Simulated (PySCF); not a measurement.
```tsv
atom	x (Å)	y (Å)	z (Å)
N	0.5217	-0.5721	3.0138
C	0.8704	-0.2907	1.9470
C	1.2933	0.0637	0.5718
C	0.8303	-1.0034	-0.4254
C	-0.6822	-0.9474	-0.6005
C	-1.1142	0.4787	-0.9260
C	-0.5587	1.4473	0.1037
O	0.8481	1.3414	0.2172
H	2.3934	0.1162	0.5837
H	1.1676	-1.9974	-0.0931
H	1.3320	-0.7854	-1.3823
H	-1.1714	-1.2798	0.3319
H	-1.0016	-1.6463	-1.3887
H	-0.7377	0.7636	-1.9234
H	-2.2123	0.5636	-0.9576
H	-1.0287	1.2680	1.0913
H	-0.7571	2.4922	-0.1732
```

Geometry: PBE0-D3(BJ)/def2-SVP.

Theory: PBE0/pcSseg-1, SCF density, gas phase, non-relativistic in PySCF.

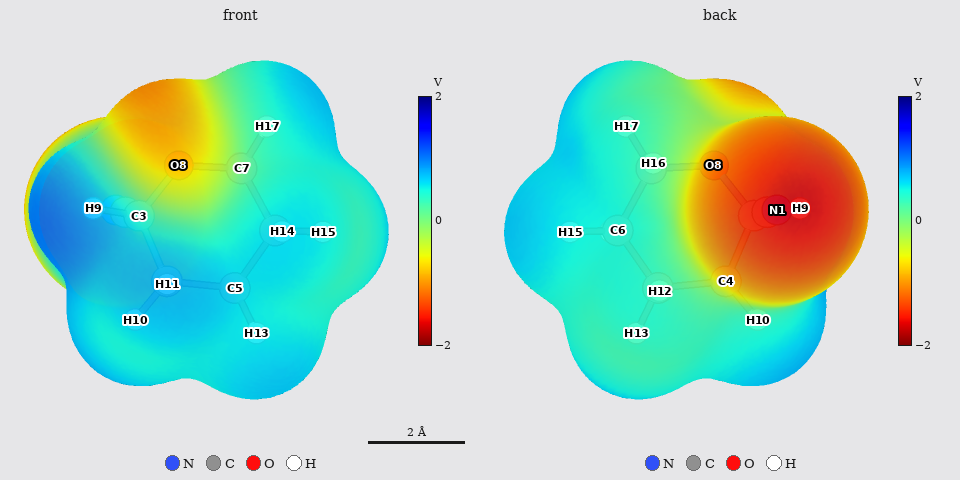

C$_{6}$H$_{9}$NO. The molecular electrostatic potential painted on the density surface at 0.001 e/bohr³, seen from the front and from behind; the colour scale runs from red (negative) to blue (positive).

Describe the electrostatic potential map.

The most negative region (about −1.6 V) lies over N1, the most positive (about +1.0 V) over H9. N1 is a likely acceptor of a hydrogen bond.

Run time: the PBE0/pcSseg-1 NMR shielding run behind this (17 atoms in its input) needed 47 s (wall time) on one thread of Intel Xeon Platinum 8259CL, with a peak memory of 1.1 GiB. The host was shared, so the time is rough.
